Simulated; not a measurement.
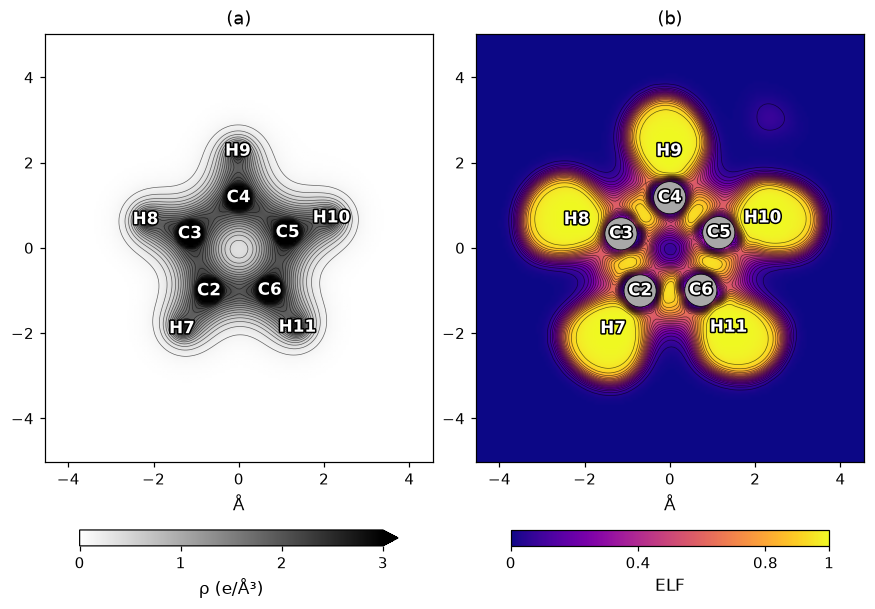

Figure. C12H16OTi. (a) electron density; (b) ELF on the plane of atoms C4, C3 and H8. Grey discs cover the atomic cores in the ELF map.

Geometry: r2SCAN-D4/def2-SVP.

These are results of RKS PBE0-D4/def2-TZVP, not measurements.

```csv
atom,x (Å),y (Å),z (Å)
Ti,-0.0549,-0.0213,-0.1100
C,-1.8455,0.2366,1.4733
C,-0.7848,1.0551,1.9219
C,0.3025,0.2101,2.2760
C,-0.0884,-1.1270,2.0434
C,-1.4067,-1.1177,1.5259
H,-2.8237,0.5798,1.1382
H,-0.7960,2.1421,1.9880
H,1.2809,0.5428,2.6230
H,0.5356,-2.0122,2.1719
H,-1.9885,-1.9974,1.2534
C,0.0578,-0.2640,-2.5053
C,-0.7172,0.8954,-2.2582
C,-1.9132,0.4966,-1.6084
C,-1.8719,-0.9123,-1.4505
C,-0.6500,-1.3813,-1.9982
H,1.0613,-0.2851,-2.9284
H,-0.4489,1.9152,-2.5275
H,-2.7151,1.1605,-1.2854
H,-2.6461,-1.5274,-0.9932
H,-0.2965,-2.4128,-1.9911
C,0.8683,1.9379,-0.2074
H,1.5035,1.9564,-1.1077
H,1.5175,2.0642,0.6750
H,0.1741,2.7936,-0.2497
O,1.5824,-0.8123,-0.2267
C,2.7757,-0.9919,0.4466
H,3.3893,-0.0694,0.4085
H,3.3673,-1.8064,-0.0148
H,2.6310,-1.2476,1.5175
```

**Describe what can be read from this map.**

- The section cuts through C and H sites.
- C–C (1.41 Å): the density is about 2 e/Å³ at the midpoint; the ELF peaks at about 0.95 between the atoms: a covalent bond.
- C–H (1.09 Å): ρ is about 2 e/Å³ halfway; the ELF climbs to about 1 towards the hydrogen, as it does in any bond to H (an ordinary covalent bond to hydrogen).

The PBE0-D4/def2-TZVP single point behind this (30 atoms in its input) needed 6 s on one NVIDIA H100 GPU, with 2 threads of AMD EPYC 7R13. The command was `dft run in.yaml --threads 2 --pin off --events-out ev --progress --plain --max-ram 32768MiB --backend cuda --devices 0, --max-vram 18GiB`. The host and GPU were shared, and the program was a development build.
